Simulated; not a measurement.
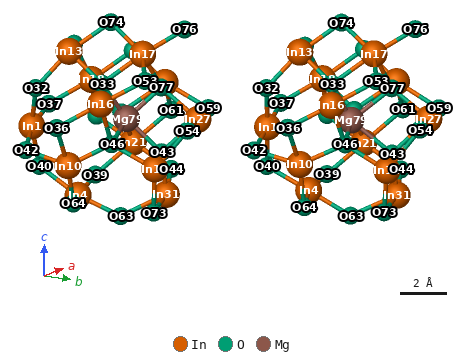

Two geometries of a defect cell of composition In₃₁O₄₇Mg (cell charge +1), drawn at one scale. One is the start of a relaxation, the other its converged end. Style: ball-and-stick. Shown: the atoms within 5.0 Å of the atom that moves most (axes of the cell of the calculation (origin shifted)), from a free direction.

Method: DFT, PBEsol, PAW, plane waves. Set-up: plane-wave cutoff 420 eV; k-point mesh 1 × 1 × 1; mesh shifted by (0.25, 0.25, 0.25); collinear spin; atoms relaxed in a fixed cell; force threshold 0.03 eV/Å; at most 80 steps.

Which of the two is the end point?

The left one is the relaxed one. The Mg atom moves most: 0.30 Å along [3 3 1]. Largest moves by element: Mg 0.30 Å, O 0.30 Å, In 0.24 Å. The cell doesn't change. Among the contacts that change: Mg–O 2.259 → 2.025 Å, Mg–O 2.310 → 2.116 Å, Mg–O 2.247 → 2.103 Å, In–O 2.150 → 2.267 Å. Bond angles that change, for instance: In–O–Mg 97.5° → 121.2°, O–Mg–O 163.9° → 144.1°, O–Mg–O 112.9° → 126.7°. The energy falls by 2.520 eV per cell of the calculation in 5 geometry steps. Largest force component: 1.8 eV/Å at the start, 0.024 eV/Å at the end. The program noted that the starting moments weren't kept.

Limits of the set-up: the cell is charged, on a uniform background, and energies carry no finite-size correction.

Time and hardware: the PBEsol relaxation behind this (79 atoms in its input) took 7.3 s of wall time on one NVIDIA GB200 GPU, with 8 threads of Arm Neoverse V2. Launch command: `dft run in.yaml --threads 8 --pin off --max-ram 118750MiB --runs-dir r --events-out ev --progress --plain --backend cuda --devices 0, --max-vram 170GiB`. The host was shared, and the program was a development build.
